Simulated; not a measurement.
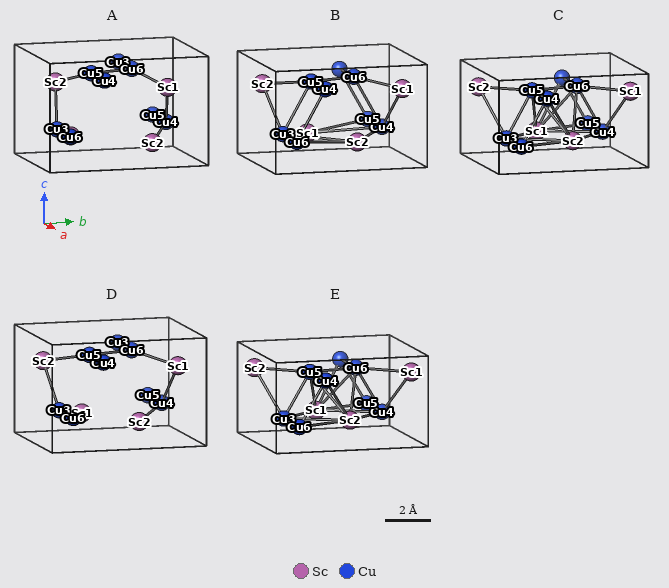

5 geometries from one relaxation of crystalline ScCu2 (a generated structure, set up in Ima2) (coarse preliminary run), in shuffled order. The picture is a ball-and-stick view of the conventional cell (2 times the calculation's cell), seen slightly off an axis. Lengths and directions refer to the drawn axes.

The calculation used DFT PBE, scalar-relativistic, plane waves, PAW. Set-up: plane-wave cutoff 420 eV; k-point mesh 4 × 4 × 4; occupations gaussian; smearing width 0.1 eV; no spin polarisation; cell and atoms relaxed; force threshold 0.04 eV/Å; at most 70 steps.

Order the frames from highest to lowest energy.

A, D, B, C, E. They are steps 0, 3, 4, 6, 11, at +1203 meV per atom, +441 meV per atom, +236 meV per atom, +10.1 meV per atom relative to the last. Over 10 accepted moves (11 points after the start) the energy falls by 1203 meV per atom. Largest force component: 4.1 eV/Å at the start, 0.012 eV/Å at the end. Pressure: 16.14 GPa at the start and 0.05 GPa at the end. The SCF was repeated once at an unchanged geometry on a basis and grid sized afresh for the cell, which shifted the energy by 0.5 meV per atom at most. The largest moves relative to the cell, 1.16 Å, are those of Sc1 and Sc2. Sc1 goes along [0 2 1]. Largest moves by element: Sc 1.16 Å, Cu 0.25 Å. The volume changes by −12.7 %, with a 5.806 → 6.358 Å (+9.5 %), b 7.466 → 7.161 Å (−4.1 %), c 5.004 → 4.159 Å (−16.9 %). Some distances before and after: Sc1–Cu4 4.365 → 3.034 Å, Sc1–Cu3 4.193 → 2.876 Å, Sc1–Sc2 2.604 → 3.566 Å, Sc1–Sc2 (another image) 4.184 → 3.252 Å. New bonds form, among them: Cu3–Cu5 (2.98 → 2.42 Å), Cu4–Cu6 (2.98 → 2.42 Å), Sc1–Cu3 (4.19 → 2.88 Å), Sc1–Cu4 (3.64 → 2.93 Å). Among the angles between lasting bonds that change: Cu3–Sc2–Cu4 146.8° → 103.2°, Sc2–Cu3–Cu4 86.8° → 64.1°, Cu4–Sc2–Cu5 107.5° → 85.1°. The space group (tolerance 0.01 Å) goes from Ima2 (No. 46) to Imma (No. 74). Cost: 48 s on 4 threads of Arm Neoverse V2, on a shared host, peak memory 0.49 GiB.
